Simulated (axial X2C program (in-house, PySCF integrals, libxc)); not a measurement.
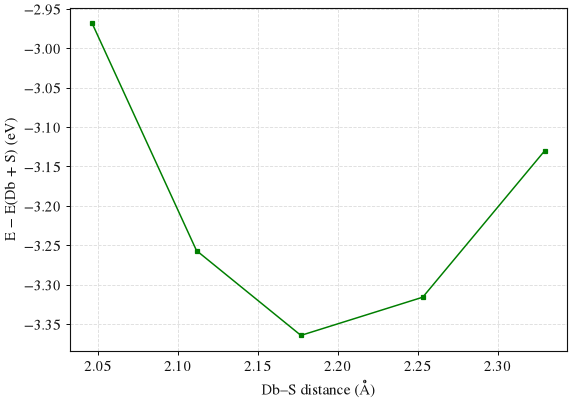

*Energy at 5 bond lengths, for one set of occupations held fixed; the line joins the points.*

A polynomial of degree 3 through 5 points gives rₑ = 2.192 Å, ωₑ = 538.1 cm⁻¹ and Bₑ = 0.1228 cm⁻¹. The minimum lies 3.37 eV below Db + S, each computed as one determinant at the same level.

## DbS: relativistic diatomic calculation

System: DbS, single determinant with M_S = 1/2 and |Λ| = 2.
Method: HF, spin-free X2C-1e, Db dyall-cv3z, S dyall-av3z (cores contracted) (axial X2C program (in-house, PySCF integrals, libxc)).

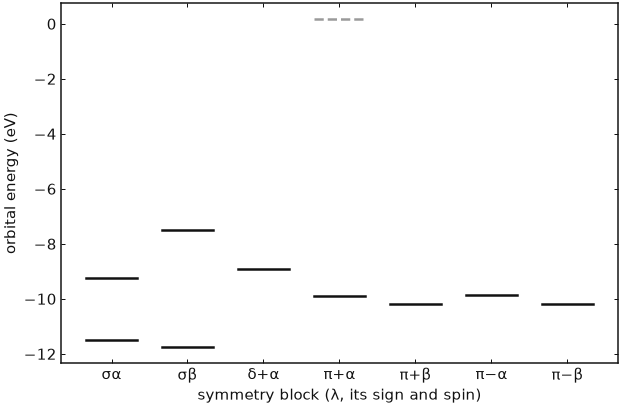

*Orbital energies near the frontier at 2.18 Å, filled (solid) and empty (dashed); a label such as π−α means λ = −1 and α spin.*

The highest filled orbital (σβ; 51 % Db s, 17 % Db p) lies at −7.48 eV, the lowest empty one (π+α; 68 % Db p, 25 % Db d) at 0.16 eV.

These pictures come from the run below.

Input file:
```
{"zs": [105, 16], "q": 0, "bas": ["dyall-cv3z", "dyall-av3z"], "levels": ["PBE0", "HF", "PBEsol"], "cc": true, "r0": 2.3, "thr": -1.0, "nmax": 90, "npts": 10, "nst": 2, "ntry": 6}
```

The line is the task of a batch: nuclear charges, charge, bases, the levels to run, a first guess of the distance and further settings. This report covers HF without spin-orbit coupling. The log is that of the reference distance 2.177 Å.

Launched within a batch (the task file carries these settings):
```bash
python <driver script> task.json out
```

The program's output:
```
spin-free X2C-1e  HF
basis functions 284  fitting functions 1271  grid points 5079
iter        total energy     max residual
   1     -39908.791447911     2.20e+00
   2     -39908.847750018     1.22e-02
   3     -39908.849737443     5.43e-03
   4     -39908.850667135     3.51e-03
   5     -39908.851083457     1.53e-03
   6     -39908.851286240     1.34e-03
   7     -39908.851629735     1.06e-03
   8     -39908.851835653     7.38e-04
   9     -39908.852091229     3.17e-04
  10     -39908.852137630     1.59e-04
  11     -39908.852140401     1.14e-04
  12     -39908.852141230     6.69e-05
  13     -39908.852141627     3.00e-05
  14     -39908.852141822     2.14e-05
  15     -39908.852141868     1.36e-05
  16     -39908.852141882     7.28e-06
  17     -39908.852141887     2.87e-06
  18     -39908.852141888     8.81e-07
converged
one-electron -54736.95393159  Coulomb 15061.87110671  exact exchange -642.13758267  xc functional 0.00000000  nuclear repulsion 408.36826566
correlated 11  virtual 343  natural virtual 90  E(MP2) -0.285845719  MP2 remainder -0.015450693
iter   CCSD correlation   residual
   1     -0.272598062   1.90e-01
   2     -0.283028995   1.00e-01
   3     -0.288547634   5.10e-02
   4     -0.289210971   2.20e-02
   5     -0.289604145   1.08e-02
   6     -0.289727292   4.74e-03
   7     -0.289760252   2.03e-03
   8     -0.289789372   8.94e-04
   9     -0.289776628   4.07e-04
  10     -0.289781007   1.56e-04
  11     -0.289777668   7.30e-05
  12     -0.289778019   3.45e-05
  13     -0.289777895   1.64e-05
  14     -0.289777737   8.44e-06
  15     -0.289777645   4.28e-06
  16     -0.289777579   2.24e-06
  17     -0.289777539   1.20e-06
  18     -0.289777522   6.90e-07
(T) -0.020032344813440288  T1 0.0585  D1 0.1309  max T2 0.106
```

The points of the curve:

```
R (Å)    E (hartree)  dipole (D; origin at the first atom, positive when the second is positive)  highest filled (eV)  lowest empty (eV)
2.046  −39908.837593                                                                       −3.87                −7.25               0.30
2.112  −39908.848189                                                                       −4.20                −7.37               0.23
2.177  −39908.852142                                                                       −4.53                −7.48               0.16
2.253  −39908.850361                                                                       −4.91                −7.60               0.07
2.329  −39908.843542                                                                       −5.25                −7.70              −0.03
```

Results in brief:

```tsv
quantity	value
outcome	converged
bond length rₑ	2.192 Å
ωₑ	538.1 cm⁻¹
energy at the minimum	−39908.85227 hartree
depth below the fragments	3.37 eV
largest ⟨S²⟩ along the curve	1.07
hardware	1 thread of Arm Neoverse V2, 24 GiB of memory available, shared host
wall time	6.2 s
```

Notes:

Hartree–Fock lacks correlation, so it usually binds too weakly. ⟨S²⟩ reaches 1.07 where a pure state of this multiplicity has 0.75, so the determinant is spin-contaminated. To bear in mind: 5 of the 10 points asked for were kept.
